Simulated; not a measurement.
# C2H4F2O (SMILES COC(F)F): what the fields show

The calculation's input:

```
crystal:
  periodic: [false, false, false]
  atoms:
    - {symbol: C, position_ang: [-0.559958, -0.363917, -0.987858]}
    - {symbol: O, position_ang: [0.678696, 0.036239, -0.429016]}
    - {symbol: C, position_ang: [0.604600, 0.382107, 0.873319]}
    - {symbol: F, position_ang: [0.382177, -0.706277, 1.658719]}
    - {symbol: F, position_ang: [1.789292, 0.891610, 1.222877]}
    - {symbol: H, position_ang: [-1.321640, 0.411911, -0.848390]}
    - {symbol: H, position_ang: [-0.385867, -0.506892, -2.051931]}
    - {symbol: H, position_ang: [-0.908662, -1.299990, -0.545191]}
    - {symbol: H, position_ang: [-0.190238, 1.108907, 1.090472]}
basis:
  gaussian: {orbitals: def2-TZVPP}
hamiltonian: {xc: pbe0, dispersion: d4}
output: {orbitals: {seedname: orbitals}}
```

Launched as:

```sh
dft run in.yaml --threads 2 --pin off --events-out ev --progress --plain --max-ram 22528MiB --backend cpu
```

Geometry: PBE0-D4/def2-TZVP.

Computed with an electronic-structure code, RKS PBE0-D4/def2-TZVPP.

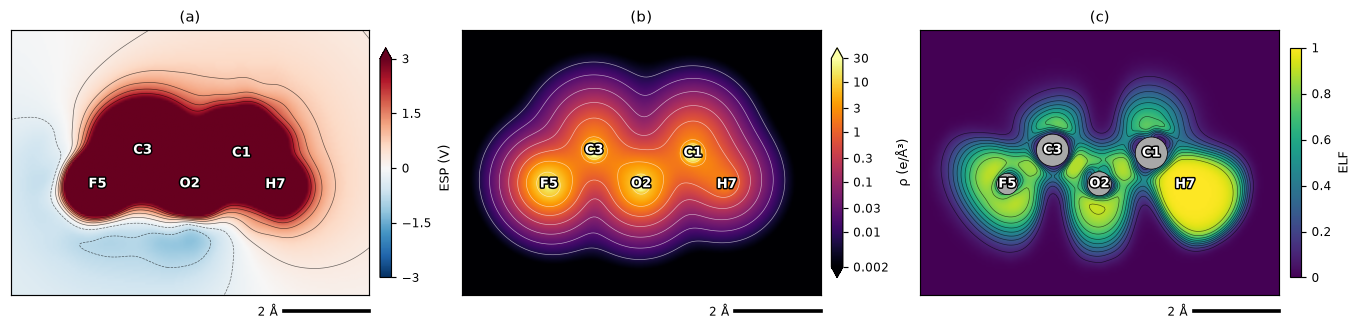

Figure 1. (a) electrostatic potential; (b) total electron density; (c) electron localisation function on the plane of atoms C1, O2 and C3. Grey discs cover the atomic cores in the ELF map.

### Read the bonding off the picture.

- The section cuts through C, O, F and H sites.
- C–F (1.34 Å): ρ is about 2.4 e/Å³ halfway; the ELF peaks at about 0.85 between the atoms; a polar covalent bond.
- C–O (1.35 Å): ρ is about 2.5 e/Å³ halfway, with its minimum of 2.1 e/Å³ about 0.5 Å from C; the ELF peaks at about 0.90 between the atoms (a shared but strongly polarised pair).
- C–H (1.09 Å): ρ at the midpoint is about 2.1 e/Å³; the ELF climbs to about 1 towards the hydrogen, as it does in any bond to H (an ordinary covalent bond to hydrogen).
- C–O (1.42 Å): the density is about 2 e/Å³ at the midpoint, with its minimum of 1.7 e/Å³ about 0.5 Å from C; the ELF peaks at about 0.90 between the atoms (a shared but strongly polarised pair).
- The ELF also peaks beside O2 and F5, away from the bonds: lone-pair regions.
- In this plane, outside the dense part of the molecule, the potential is most negative (−1.2 V) near O2.

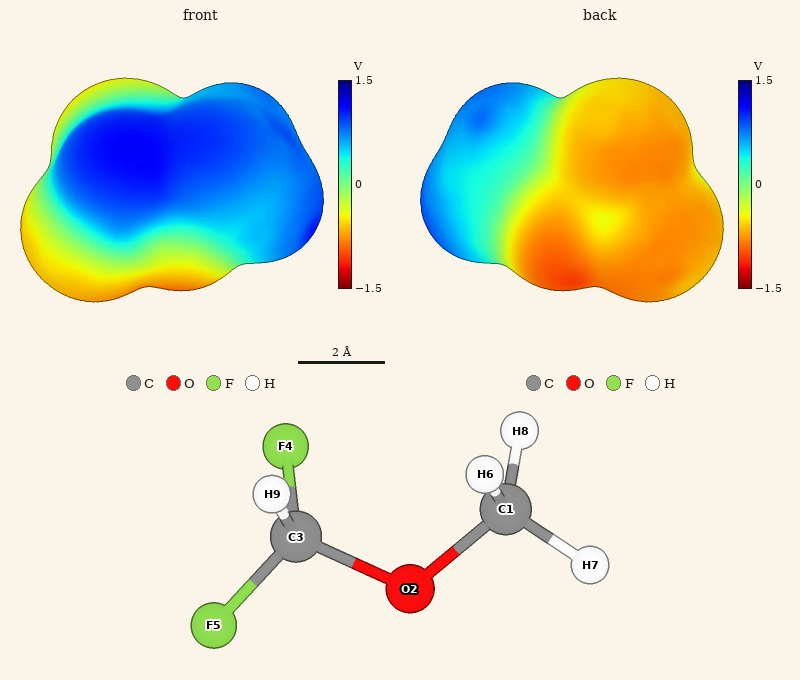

Figure 2. The electrostatic potential painted on the density surface at 0.001 e/bohr³, seen from the front and from behind; the colour scale runs from red (negative) to blue (positive). The bare structure is drawn below in the same view.

### Which sites attract a positive test charge, and which a negative one?

A positive charge is drawn to the negative regions and a negative charge to the positive ones. The most negative region (about −1.0 V) lies over O2, the most positive (about +1.1 V) over H6 and H9.

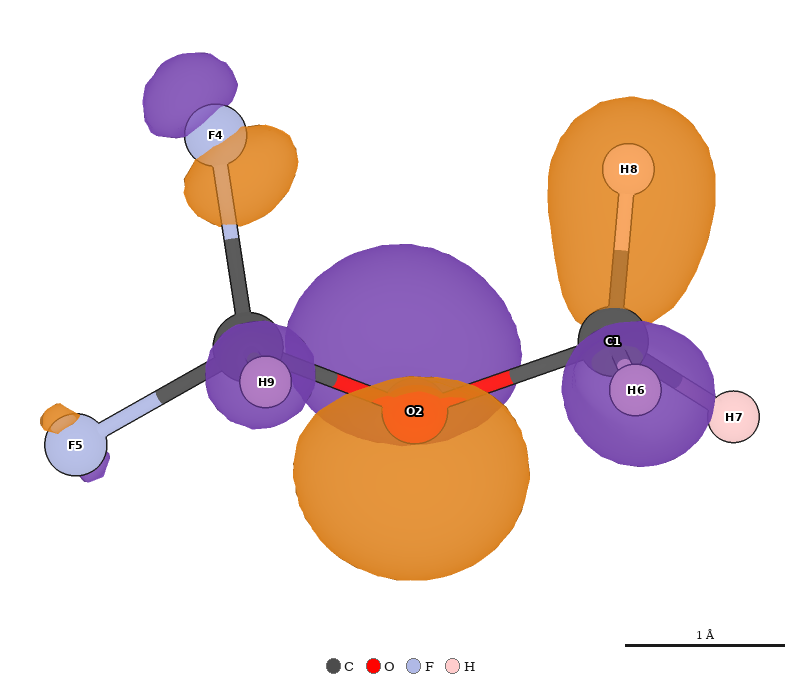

Figure 3. The HOMO at ±0.2 Å⁻³ᐟ² (orange and purple are the two phases), seen across its widest extent.

### Describe this orbital and give its energy.

It lies mainly on O2 (about 55 %), C1 (about 15 %), H8 (about 5 %), C3 (about 5 %) and H6 (about 5 %). Its energy is −8.93 eV.

Run time: a run of the PBE0-D4/def2-TZVPP single point behind this (9 atoms in its input) needed 2.4 s on 2 threads of AMD EPYC 7R13. The host was shared with other jobs. The program was a development build.
